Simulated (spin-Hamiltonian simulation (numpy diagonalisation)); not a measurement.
# Magnetometry of isolated spins: Mn⁴⁺

Computed from a spin Hamiltonian for Mn⁴⁺ in a powder, as isolated centres without exchange between them. Spin S = 3/2; g = 2.0028, 1.9990 and 2.0018 along x, y and z; D = 5390 MHz; E = 550 MHz. χ is taken as moment over field at 1 T.

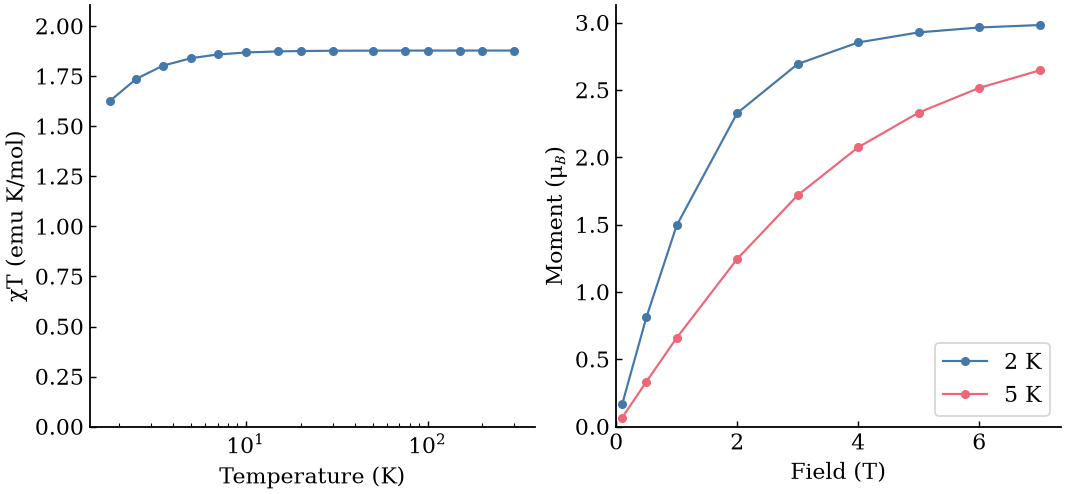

At 300 K χT is 1.878 emu K/mol, an effective moment of 3.88 μ_B. Free spins with S = 3/2 and these g values give the same: N_A μ_B² g² S(S + 1)/3k_B = 1.878. On cooling to 1.8 K it falls by 13 %. The field of 1 T used here begins to saturate the spins at such temperatures, which accounts for it. At 2 K and 7 T the moment is 2.98 μ_B, close to the saturation value g S = 3.00 μ_B.
